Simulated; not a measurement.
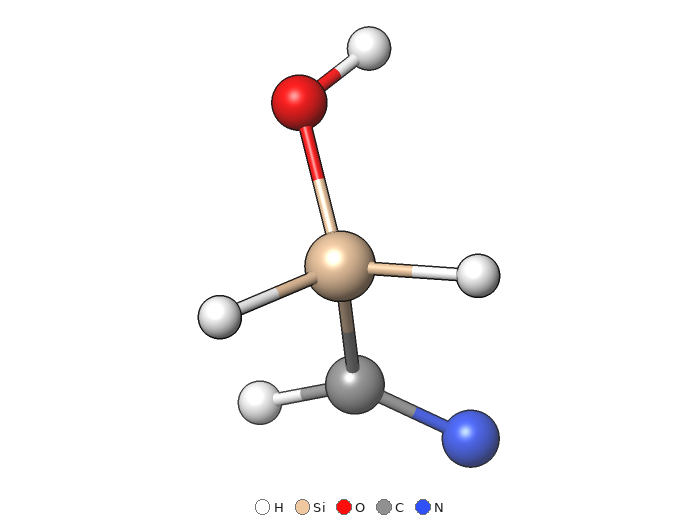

The picture shows a molecular structure as a ball-and-stick model. Every bond is drawn as one stick, whatever its order.

Charge 0, doublet. The computed structure is the end point of a PBE0-D4/def2-TZVP optimisation.

### What is the molecular formula?

CH₄NOSi, 8 atoms: 1 carbon, 4 hydrogen, 1 nitrogen, 1 oxygen and 1 silicon.

### Count the bonded pairs by element.

2 Si–H, 1 O–Si, 1 C–N, 1 O–H, 1 C–H, 1 C–Si. Sticks follow a distance rule.

### What is the point group of this geometry?

C1.

### How many sets of symmetry-equivalent atoms are there?

8: 1 H, 1 Si, 1 O, 1 C, 1 N, 1 H, 1 H, 1 H.

Run time: the PBE0-D4/def2-TZVP run behind this (8 atoms in its input) took 40 s of wall time on 4 threads of Arm Neoverse V1. The host was shared, so the time is rough. The program was a development build.
